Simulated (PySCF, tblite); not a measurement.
**C4H7AlBrCl: geometry, infrared bands and NMR shifts**

Aim: predict the infrared bands and NMR shifts of C4H7AlBrCl (`C=[C](CC)[Al]([Cl])[Br]`).

Computed with tblite 0.8.0 and PySCF 2.14.0, with density-fitted response routines of our own, on a single molecule in the gas phase. Atoms count from 0, in the outputs and in this text.

## 1. Starting geometry

14 atoms, charge 0, multiplicity 1; geometry from: force field or distance geometry start.

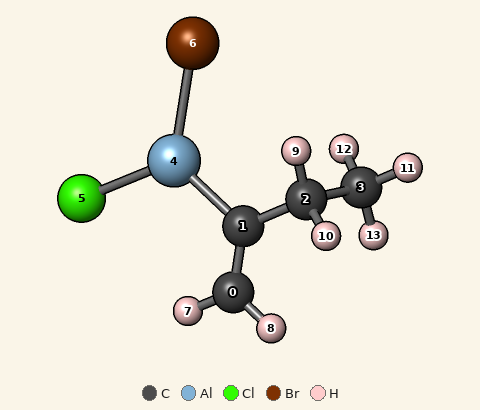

As it starts; carbon dark grey, aluminium light blue, chlorine green, bromine brown, hydrogen pink, atoms numbered; sticks join atoms by distance.

## 2. Geometry optimisation with GFN2-xTB

Job settings and geometry (Å):

```
{"job": {"kind": "relax", "xc": "GFN2-xTB", "basis": "xTB"}, "charge": 0, "multiplicity": 1}
C      0.931400    -0.456900    -1.551700
C      0.583600     0.113300    -0.392800
C     -0.746800     0.759700    -0.192600
C     -1.794400    -0.243900     0.264500
Al     1.842000     0.002100     1.159700
Cl     3.794300    -1.000400     0.918100
Br     1.213500     0.906900     3.251800
H      1.888100    -0.941400    -1.675700
H      0.244300    -0.435400    -2.393000
H     -0.680800     1.576900     0.559700
H     -1.100300     1.223000    -1.150300
H     -2.777400     0.250200     0.407200
H     -1.493300    -0.693300     1.254900
H     -1.904900    -1.061400    -0.482000
```

Launch:

```sh
OMP_NUM_THREADS=1 python probes_run.py task.json out
```

One launch serves the whole session: the jobs run in the order shown.

Log:

```text
step      E/eV     max force
  0    -596.61313    2.017
  1    -596.76683    1.690
  2    -596.90527    1.025
  3    -596.93595    0.535
  4    -596.95617    0.433
  5    -596.96500    0.374
  6    -596.97192    0.203
  7    -596.97477    0.185
  8    -596.97693    0.104
  9    -596.97778    0.080
 10    -596.97841    0.073
 11    -596.97911    0.084
 12    -596.97999    0.083
 13    -596.98077    0.088
 14    -596.98137    0.074
 15    -596.98183    0.060
 16    -596.98222    0.065
 17    -596.98254    0.058
 18    -596.98277    0.038
 19    -596.98296    0.038
 20    -596.98312    0.042
 21    -596.98329    0.035
 22    -596.98349    0.043
 23    -596.98376    0.048
 24    -596.98409    0.058
 25    -596.98448    0.055
 26    -596.98494    0.059
 27    -596.98555    0.062
 28    -596.98638    0.090
 29    -596.98730    0.095
 30    -596.98802    0.061
 31    -596.98854    0.056
 32    -596.98906    0.074
 33    -596.98979    0.097
 34    -596.99066    0.099
 35    -596.99141    0.067
 36    -596.99195    0.046
 37    -596.99245    0.068
 38    -596.99308    0.093
 39    -596.99376    0.092
 40    -596.99427    0.054
 41    -596.99463    0.046
 42    -596.99499    0.060
 43    -596.99546    0.072
 44    -596.99601    0.075
 45    -596.99653    0.051
 46    -596.99695    0.063
 47    -596.99723    0.057
 48    -596.99743    0.040
 49    -596.99758    0.026
 50    -596.99771    0.031
 51    -596.99781    0.037
 52    -596.99803    0.035
 53    -596.99832    0.044
 54    -596.99867    0.047
 55    -596.99895    0.041
 56    -596.99915    0.035
 57    -596.99934    0.037
 58    -596.99957    0.034
 59    -596.99981    0.036
 60    -596.99999    0.035
 61    -597.00010    0.030
 62    -597.00019    0.026
 63    -597.00031    0.026
 64    -597.00043    0.027
 65    -597.00053    0.023
 66    -597.00062    0.030
 67    -597.00075    0.034
 68    -597.00093    0.041
 69    -597.00112    0.037
 70    -597.00121    0.020
 71    -597.00124    0.015
 72    -597.00126    0.012
 73    -597.00129    0.018
 74    -597.00134    0.023
 75    -597.00140    0.023
 76    -597.00145    0.024
 77    -597.00151    0.023
 78    -597.00158    0.023
 79    -597.00167    0.024
 80    -597.00175    0.027
 81    -597.00181    0.023
 82    -597.00186    0.019
 83    -597.00190    0.016
 84    -597.00194    0.016
 85    -597.00197    0.011
 86    -597.00198    0.010
 87    -597.00199    0.009
```

Hardware: 1 thread of Intel Xeon at 2.50GHz, shared host.

Step by step: (not every step is listed)

```tsv
step	energy from step 0 (eV)	largest force (eV/Å)
0	0.0000	2.0168
1	-0.1537	1.6904
2	-0.2921	1.0253
3	-0.3228	0.5348
4	-0.3430	0.4332
5	-0.3519	0.3736
6	-0.3588	0.2035
7	-0.3616	0.1846
8	-0.3638	0.1044
15	-0.3687	0.0600
22	-0.3704	0.0431
29	-0.3742	0.0949
36	-0.3788	0.0463
43	-0.3823	0.0720
50	-0.3846	0.0306
57	-0.3862	0.0373
64	-0.3873	0.0273
71	-0.3881	0.0148
78	-0.3885	0.0226
82	-0.3887	0.0193
83	-0.3888	0.0162
84	-0.3888	0.0163
85	-0.3888	0.0108
86	-0.3889	0.0098
87	-0.3889	0.0094
```

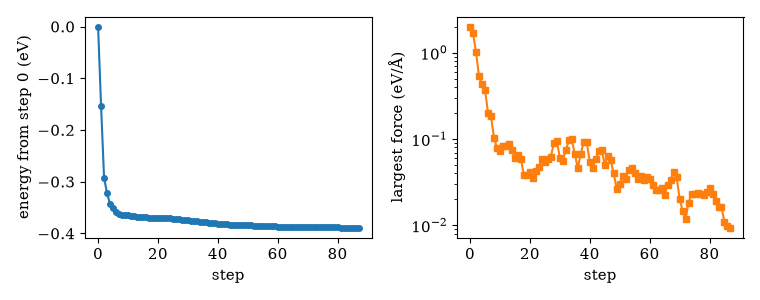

Energy and largest force along the relaxation.

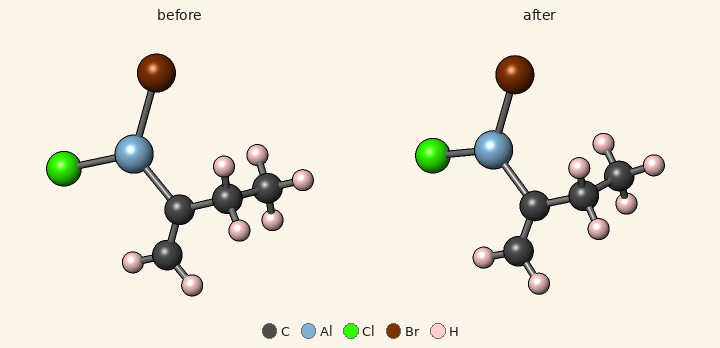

The geometry before (left) and after (right).

Distances of close pairs at the start and the end, largest changes first:

```tsv
bond	before (Å)	after (Å)	change (Å)
Al4–Cl5	2.208	2.026	-0.182
Al4–Br6	2.364	2.267	-0.097
C3–H12	1.129	1.093	-0.035
C2–H10	1.121	1.093	-0.028
C3–H13	1.113	1.088	-0.025
C3–H11	1.109	1.087	-0.022
C1–Al4	2.002	1.981	-0.021
C2–H9	1.113	1.095	-0.018
```

The end geometry stands in the next job.

## 3. Infrared spectrum with GFN2-xTB

Job settings and geometry (Å):

```
{"job": {"kind": "ir", "xc": "GFN2-xTB", "basis": "xTB"}, "charge": 0, "multiplicity": 1}
C      1.016595    -0.298190    -1.644339
C      0.566833     0.112304    -0.459973
C     -0.792550     0.733748    -0.279290
C     -1.717147    -0.251790     0.430553
Al     1.715417    -0.157599     1.131316
Cl     3.416210    -1.258204     1.148754
Br     1.106030     0.924045     3.028249
H      1.986113    -0.766151    -1.745510
H      0.447054    -0.191436    -2.558150
H     -0.701682     1.634799     0.335647
H     -1.218363     1.016419    -1.245075
H     -2.676899     0.208268     0.651015
H     -1.266171    -0.575255     1.372399
H     -1.882117    -1.131432    -0.187764
```

Log:

```text
mode    cm-1     km/mol
  1      33.4      0.27
  2      69.0      1.96
  3      83.4      1.28
  4     102.5      6.96
  5     119.9      3.23
  6     166.8     17.71
  7     216.7      5.96
  8     241.6      7.76
  9     286.1      6.00
 10     406.4     25.22
 11     454.9     13.43
 12     565.8     64.24
 13     631.9    125.12
 14     703.0      4.09
 15     825.6     10.86
 16     898.2      9.58
 17     909.1     18.97
 18    1010.0      1.31
 19    1066.7      5.85
 20    1079.6      2.50
 21    1181.0      2.93
 22    1233.2      2.85
 23    1300.5      1.25
 24    1401.8      0.80
 25    1406.0      4.56
 26    1470.5      7.55
 27    1484.1      1.65
 28    1493.5      0.97
 29    1641.7      0.45
 30    2939.6     28.31
 31    2958.8      9.09
 32    2968.3    103.59
 33    3033.5     23.34
 34    3038.9     37.71
 35    3041.6     24.34
 36    3058.0     59.33
```

Which atoms move in the most intense modes:

```tsv
cm⁻¹	km/mol	atoms
406	25.2	Al4 31 %, C1 12 %, Br6 12 %
566	64.2	Al4 55 %, C1 11 %, Cl5 10 %
632	125.1	Al4 56 %, Cl5 18 %
2940	28.3	H9 87 %
2968	103.6	H10 56 %, H12 36 %
3039	37.7	H8 59 %, H7 34 %
3042	24.3	H11 90 %
3058	59.3	H7 58 %, H8 32 %
```

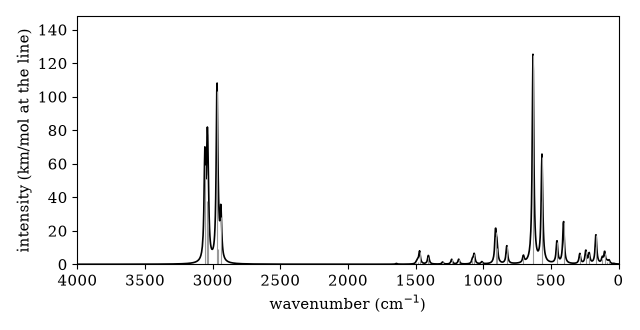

The infrared spectrum from these modes, unscaled. Lines are broadened to a width of 14 cm⁻¹ (Lorentzian).

## 4. Shielding tensors: PBE0/pcSseg-1

Settings changed since step 3:

```diff
@@ -1,2 +1,2 @@
-{"job": {"kind": "ir", "xc": "GFN2-xTB", "basis": "xTB"}, "charge": 0, "multiplicity": 1}
+{"job": {"kind": "nmr", "xc": "PBE0", "basis": "pcSseg-1"}, "charge": 0, "multiplicity": 1}
 C      1.016595    -0.298190    -1.644339
```

Level: GIAO PBE0/pcSseg-1 NMR shielding, non-relativistic, gas phase.

Log:

```text
coarse grid: 58024 points
cycle   1  E = -3432.4081319717  dE = -6.087e-01  |g| = 7.931e-01  |ddm| = 3.478e+00
cycle   2  E = -3432.4024111986  dE =  5.721e-03  |g| = 5.687e-01  |ddm| = 9.716e-01
cycle   3  E = -3432.4660833083  dE = -6.367e-02  |g| = 1.542e-01  |ddm| = 6.750e-01
cycle   4  E = -3432.4722073125  dE = -6.124e-03  |g| = 3.310e-02  |ddm| = 1.708e-01
cycle   5  E = -3432.4723738659  dE = -1.666e-04  |g| = 1.671e-02  |ddm| = 3.854e-02
cycle   6  E = -3432.4724448901  dE = -7.102e-05  |g| = 2.374e-03  |ddm| = 1.518e-02
cycle   7  E = -3432.4724460780  dE = -1.188e-06  |g| = 8.221e-04  |ddm| = 2.830e-03
final grid: 119152 points
cycle   8  E = -3432.4725405050  dE =  5.186e-08  |g| = 1.035e-03  |ddm| = 2.138e-03
cycle   9  E = -3432.4725402329  dE =  2.721e-07  |g| = 1.454e-03  |ddm| = 2.193e-03
cycle  10  E = -3432.4725407727  dE = -5.398e-07  |g| = 2.021e-04  |ddm| = 1.312e-03
cycle  11  E = -3432.4725407833  dE = -1.056e-08  |g| = 1.228e-05  |ddm| = 1.796e-04
cycle  12  E = -3432.4725407833  dE = -4.002e-11  |g| = 5.604e-06  |ddm| = 2.077e-05
converged SCF energy = -3432.4725407833

GIAO shielding tensors (ppm)
atom      isotropic    diamagn.    paramagn.     s11        s22        s33       span
  0 C       46.273     252.893    -206.620    -72.068     60.939    149.949    222.017
  1 C       20.548     258.943    -238.395    -81.494     -6.100    149.237    230.730
  2 C      150.029     246.151     -96.123    138.542    142.052    169.492     30.950
  3 C      166.080     248.559     -82.479    156.272    158.198    183.770     27.498
  4 Al     372.202     796.345    -424.143    338.380    372.213    406.014     67.633
  5 Cl     917.416    1148.739    -231.323    766.017    959.108   1027.123    261.106
  6 Br    2600.978    3125.539    -524.562   2280.144   2629.215   2893.573    613.429
  7 H       25.725      30.569      -4.843     22.887     23.297     30.991      8.104
  8 H       25.314      31.058      -5.744     21.996     24.544     29.402      7.407
  9 H       29.045      30.972      -1.928     25.154     29.416     32.564      7.410
 10 H       29.589      31.353      -1.763     25.648     28.107     35.014      9.366
 11 H       30.384      29.158       1.226     26.508     26.703     37.940     11.432
 12 H       30.622      31.326      -0.704     25.602     31.079     35.186      9.584
 13 H       30.930      30.608       0.322     27.172     28.740     36.879      9.707
```

Wall time 95 s (1 thread of Intel Xeon at 2.50GHz, shared host); peak memory 1 GiB.

Shifts follow as δ = σ(reference) − σ, with reference shieldings (ppm) from runs at the same level and on the same kind of geometry: ¹H TMS 31.72, ¹³C TMS 186.9, ²⁷Al AlH4- 490.0, ³⁵Cl HCl 950, ⁷⁹Br HBr 2622. The references are single molecules in the gas phase. Shifts against hydride references such as AlH4− lie on their own scale. Atoms listed in one row are averaged.

```tsv
atoms	environment	σ (ppm)	δ (ppm)
C1	fully substituted alkene carbon	20.5	166.4
C0	terminal =CH2 carbon	46.3	140.7
C2	allylic sp3 CH2	150.0	36.9
C3	methyl carbon	166.1	20.8
H8	hydrogen on a terminal =CH2 carbon	25.31	6.40
H7	hydrogen on a terminal =CH2 carbon	25.73	5.99
H9, H10	hydrogen on an allylic sp3 CH2	29.32	2.40
H11, H12, H13	hydrogen on a methyl carbon	30.65	1.07
Al4	aluminium bonded to C, Br, Cl	372.2	117.8
Cl5	chlorine bonded to Al	917	32
Br6	bromine bonded to Al	2601	21
```

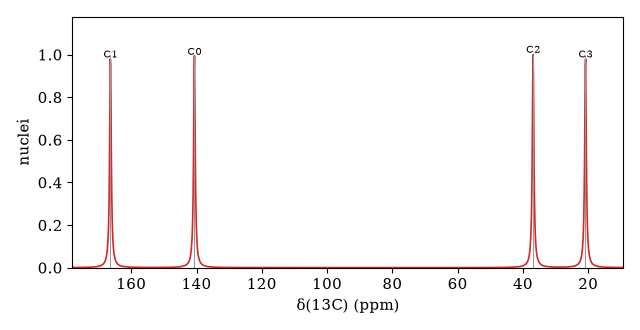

¹³C lines at the computed shifts, without couplings. Lines are broadened to a width of 0.58 ppm (Lorentzian).

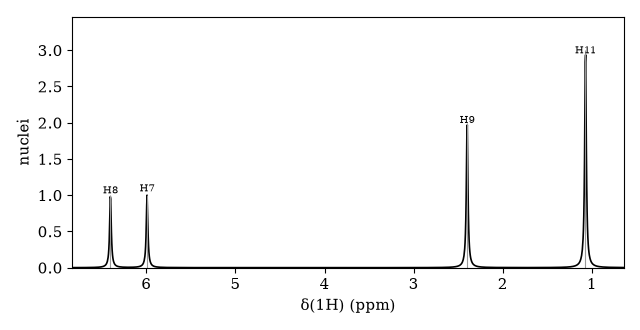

¹H lines at the computed shifts, without couplings. Lines are broadened to a width of 0.02 ppm (Lorentzian).

The run also stored atomic charges by several schemes (e):

```tsv
atoms	Mulliken	IAO	Hirshfeld	ESP fit
C0	-0.06	-0.28	-0.09	-0.49
C1	-0.60	-0.30	-0.13	-0.10
C2	-0.14	-0.25	-0.07	0.07
C3	-0.29	-0.41	-0.12	-0.20
Al4	0.97	0.85	0.48	0.61
Cl5	-0.32	-0.32	-0.17	-0.25
Br6	-0.39	-0.29	-0.17	-0.24
```

ESP fit charges:

C0 -0.49; C1 -0.10; C2 0.07; C3 -0.20; Al4 0.61; Cl5 -0.25; Br6 -0.24; H7 0.18; H8 0.21; H9 -0.01; H10 0.03; H11 0.06; H12 0.05; H13 0.06

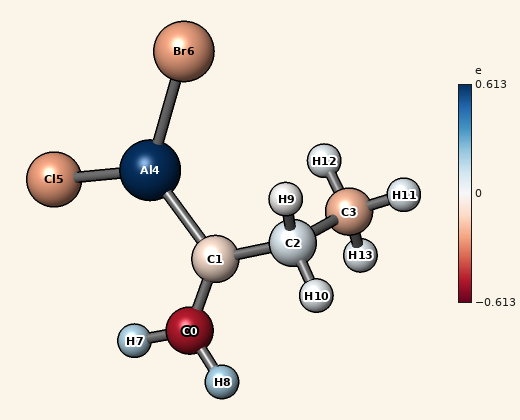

ESP fit charges, as colours on the atoms.

Mayer bond orders: C0–C1 1.94, C1–C2 1.00, C2–C3 1.04, C1–Al4 0.87, Al4–Cl5 1.06, Al4–Br6 0.94.

Orbitals, density, ELF and potential are computed afterwards from the orbital file.

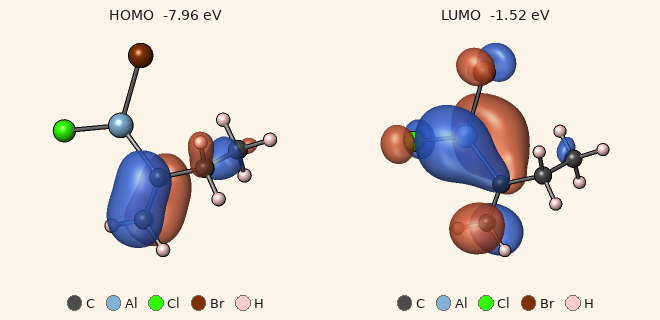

Frontier orbitals at PBE0/pcSseg-1; each surface holds 70 % of the orbital's density, blue and red mark the sign.

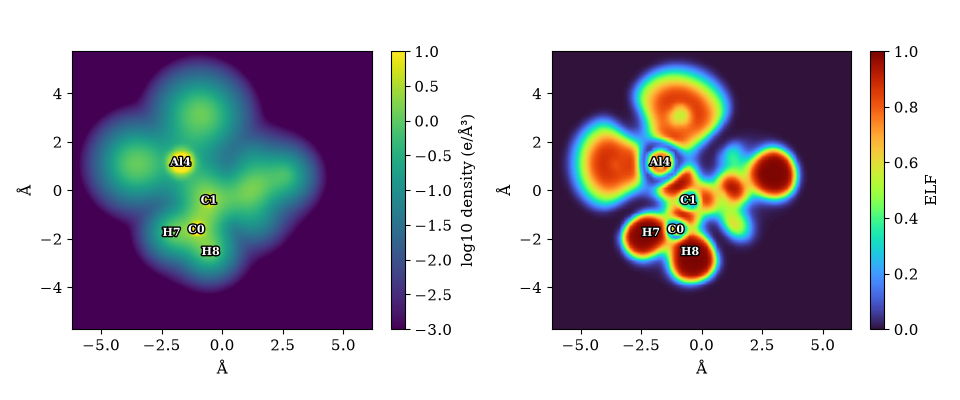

Density (left) and ELF (right) in a plane through or near 5 of the atoms.

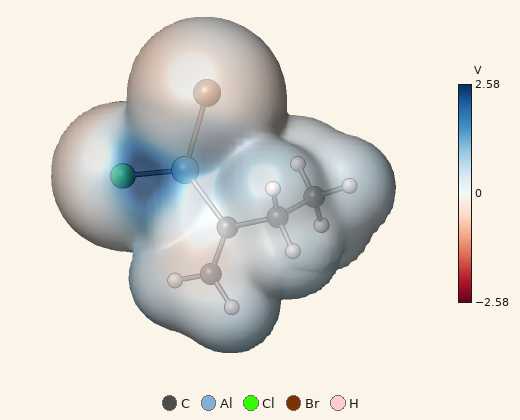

Electrostatic potential on the surface of density 0.002 e/bohr³; red is low, blue high. It runs from -0.52 V near Br6 to 2.58 V near Al4.

## 5. What came out

| quantity | value |
| --- | --- |
| strongest single infrared mode (GFN2-xTB) | 632 cm⁻¹, 125 km/mol |
| zero-point energy (GFN2-xTB) | 62.2 kcal/mol |
| ¹³C shifts against TMS (PBE0/pcSseg-1) | 166.4, 140.7, 36.9, 20.8 ppm |
| ¹H shifts against TMS (PBE0/pcSseg-1, means over atoms taken as alike) | 6.40, 5.99, 2.40, 1.07 ppm |
| ²⁷Al shifts against AlH4- (PBE0/pcSseg-1) | 117.8 ppm |
| ³⁵Cl shifts against HCl (PBE0/pcSseg-1) | 32 ppm |
| ⁷⁹Br shifts against HBr (PBE0/pcSseg-1) | 21 ppm |
| surface potential, least and greatest | -0.52 V and 2.58 V |

In words: Over 87 steps the energy fell by 0.389 eV; of the close pairs, Al4–Cl5 changed most, 2.208 to 2.026 Å. No mode is imaginary among the 36: a minimum at this level. The strongest single mode, at 632 cm⁻¹, moves mainly Al4. Unscaled tight-binding wavenumbers are off by several per cent, some by more. Its intensities can rank the bands wrongly. At PBE0/pcSseg-1: The widest tensor belongs to Br6: span 613 ppm, with a paramagnetic part of -525 ppm. By nearest atom (PBE0/pcSseg-1), the HOMO sits on C0, C1 about 36 % each and the LUMO on Al4 44 %; C0 15 %. Spin-orbit coupling is left out, which matters for shieldings and couplings at and beside the heavy atoms.
